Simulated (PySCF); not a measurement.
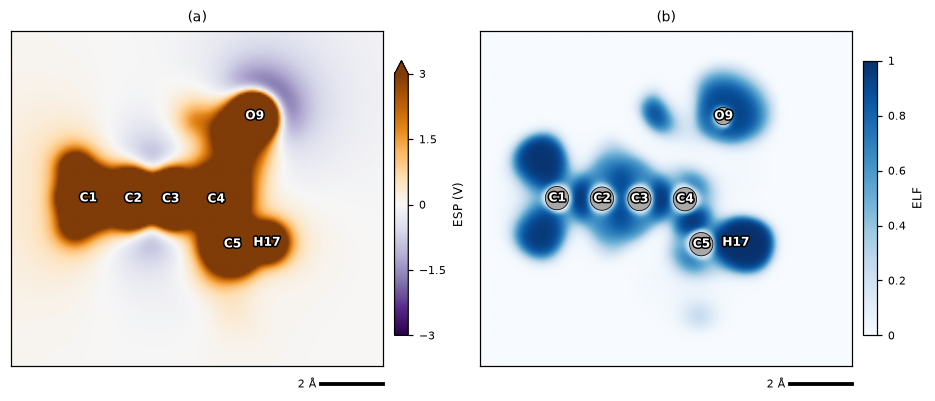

Figure. C10H13FO. (a) electrostatic potential; (b) electron localisation function on the plane of atoms C3, C4 and C5. Grey discs cover the atomic cores in the ELF map.

Geometry: PBE0-D3(BJ)/def2-SVP.

Theory: PySCF 2.14.0, PBE0/pcSseg-1, SCF density, gas phase, non-relativistic.

```yaml
atoms:
  - { symbol: C, position_ang: [3.0175, 0.7214, -1.9640] }
  - { symbol: C, position_ang: [1.7787, 0.4264, -1.2625] }
  - { symbol: C, position_ang: [0.7363, 0.1918, -0.6889] }
  - { symbol: C, position_ang: [-0.5330, -0.0841, 0.0010] }
  - { symbol: C, position_ang: [-1.1078, -1.4456, -0.4570] }
  - { symbol: C, position_ang: [-0.2106, -2.6338, -0.1609] }
  - { symbol: C, position_ang: [-0.3446, -0.0534, 1.5332] }
  - { symbol: C, position_ang: [-0.2560, 1.3700, 2.0403] }
  - { symbol: O, position_ang: [-1.4485, 2.0891, 1.7961] }
  - { symbol: C, position_ang: [-1.9340, 1.9417, 0.5455] }
  - { symbol: C, position_ang: [-1.5236, 1.0055, -0.3174] }
  - { symbol: F, position_ang: [-2.0326, 0.9824, -1.5573] }
  - { symbol: H, position_ang: [2.8181, 1.2267, -2.9219] }
  - { symbol: H, position_ang: [3.6660, 1.3820, -1.3674] }
  - { symbol: H, position_ang: [3.5838, -0.1983, -2.1820] }
  - { symbol: H, position_ang: [-1.3038, -1.3791, -1.5379] }
  - { symbol: H, position_ang: [-2.0886, -1.5696, 0.0333] }
  - { symbol: H, position_ang: [0.7865, -2.4945, -0.6066] }
  - { symbol: H, position_ang: [-0.0774, -2.7928, 0.9202] }
  - { symbol: H, position_ang: [-0.6401, -3.5570, -0.5773] }
  - { symbol: H, position_ang: [0.5631, -0.6068, 1.8140] }
  - { symbol: H, position_ang: [-1.2074, -0.5521, 2.0052] }
  - { symbol: H, position_ang: [-0.0961, 1.4024, 3.1266] }
  - { symbol: H, position_ang: [0.5867, 1.8891, 1.5446] }
  - { symbol: H, position_ang: [-2.7085, 2.6651, 0.2811] }
```

**Interpret the plot.**

Atoms in the plane: C, O and H. C–C (1.21 Å): the ELF peaks at about 0.85 between the atoms; a short, multiple covalent bond. C–H (1.10 Å): the ELF climbs to about 1 towards the hydrogen, as it does in any bond to H; an ordinary covalent bond to hydrogen. The ELF also peaks beside O9, away from the bonds: lone-pair regions. Outside the dense part of the molecule the potential is most negative (−1.6 V) near O9.

Time and hardware: the PBE0/pcSseg-1 NMR shielding run behind this (25 atoms in its input) took 2.2 min (wall time) on 2 threads of Intel Xeon at 2.7 GHz, with a peak memory of 2 GiB. The host was shared with other jobs, which can slow a run.
